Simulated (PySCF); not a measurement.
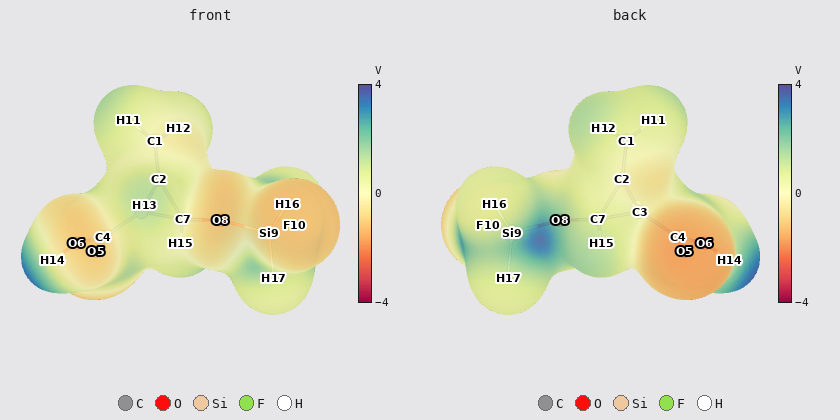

The picture shows: C$_{5}$H$_{7}$FO$_{3}$Si. The electrostatic potential painted on the density surface at 0.004 e/bohr³, seen from the front and from behind; red is negative and blue positive.

Geometry: GFN2-xTB.

These are results of PySCF, PBE0/pcSseg-1, SCF density, gas phase, non-relativistic, not measurements.

```yaml
atoms:
  - { symbol: C, position_ang: [-0.9587, 2.2361, 0.2112] }
  - { symbol: C, position_ang: [-0.6131, 0.9771, 0.2589] }
  - { symbol: C, position_ang: [-0.9944, -0.3912, 0.6900] }
  - { symbol: C, position_ang: [-1.9666, -1.1632, -0.1144] }
  - { symbol: O, position_ang: [-2.0166, -1.1819, -1.3172] }
  - { symbol: O, position_ang: [-2.8024, -1.8703, 0.6576] }
  - { symbol: C, position_ang: [0.3594, -0.0847, 0.0371] }
  - { symbol: O, position_ang: [1.4777, -0.1763, 0.8283] }
  - { symbol: Si, position_ang: [3.0520, -0.1141, 0.4878] }
  - { symbol: F, position_ang: [3.6588, -0.2815, 1.9545] }
  - { symbol: H, position_ang: [-1.9185, 2.5745, 0.5659] }
  - { symbol: H, position_ang: [-0.2944, 2.9829, -0.1916] }
  - { symbol: H, position_ang: [-1.0176, -0.5975, 1.7520] }
  - { symbol: H, position_ang: [-3.4257, -2.3706, 0.1072] }
  - { symbol: H, position_ang: [0.4800, -0.4570, -0.9768] }
  - { symbol: H, position_ang: [3.4765, 1.1823, -0.0127] }
  - { symbol: H, position_ang: [3.4965, -1.2527, -0.2982] }
```

**Describe the electrostatic potential map.**

The most negative region (about −1.7 V) lies over O5, the most positive (about +3.5 V) over Si9 and H14. O5 is a likely acceptor of a hydrogen bond.

**How polar is the molecule by this calculation?**

Its dipole moment is 1.31 D.

The PBE0/pcSseg-1 NMR shielding run behind this (17 atoms in its input) took 79 s on one thread of Arm Neoverse N1, with a peak memory of 0.94 GiB. The host was shared with other jobs.
